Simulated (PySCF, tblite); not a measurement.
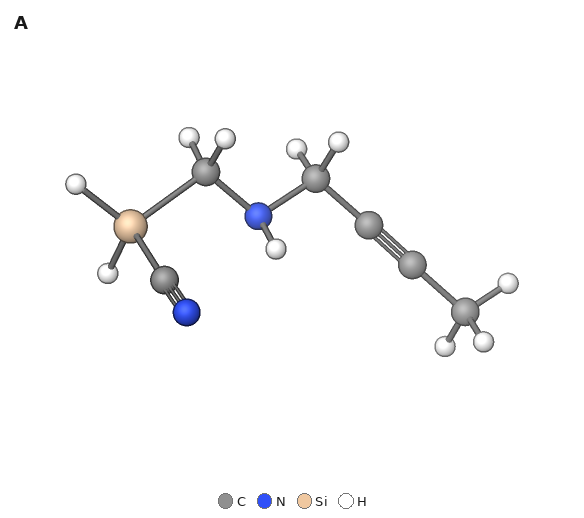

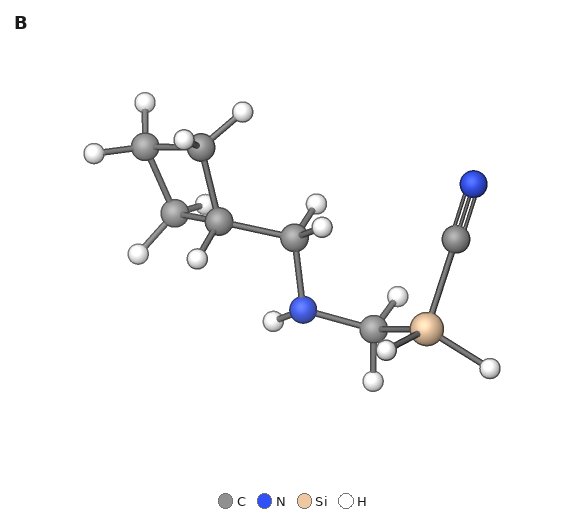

Two related species, optimised with GFN2-xTB; properties computed with PySCF 2.14.0. Both: charge 0, singlet.

Question: What are A and B?

Answer: A is C6H10N2Si (CC#CCNC[SiH2]C#N), B is C7H14N2Si (N#C[SiH2]CNCC1CCC1).

Compare them. With PBE0/pcSseg-1: dipole moment (D), HOMO–LUMO gap (eV), HOMO energy (Kohn–Sham orbital) (eV), shielding of Si (ppm), Hirshfeld charge of Si (e), IAO charge of Si (e). With GFN2-xTB: mean Si–C length (Å), mean Si–H length (Å).

| quantity | A | B |
| --- | --- | --- |
| dipole moment (D) | 3.46 | 3.85 |
| HOMO–LUMO gap (eV) | 6.44 | 6.43 |
| HOMO energy (Kohn–Sham orbital) (eV) | −6.86 | −6.72 |
| shielding of Si (ppm) | 417.1 | 414.3 |
| Hirshfeld charge of Si (e) | 0.39 | 0.39 |
| IAO charge of Si (e) | 0.77 | 0.76 |
| mean Si–C length (Å) | 1.888 | 1.891 |
| mean Si–H length (Å) | 1.463 | 1.464 |

Each is one conformer, and GFN2-xTB frequency runs at these geometries show minima.

The geometry is semi-empirical. Around Si such bond lengths and angles can be off by a tenth of an ångström or more and by several degrees, and values that hang on the shape move with them.

Wall times with 19 to 24 atoms in the input: PBE0/pcSseg-1 NMR shielding in PySCF (2 runs), 54 to 65 s each. They ran on one thread of Arm Neoverse V1. Each time covers all that its run computed. The hosts were shared with other jobs.
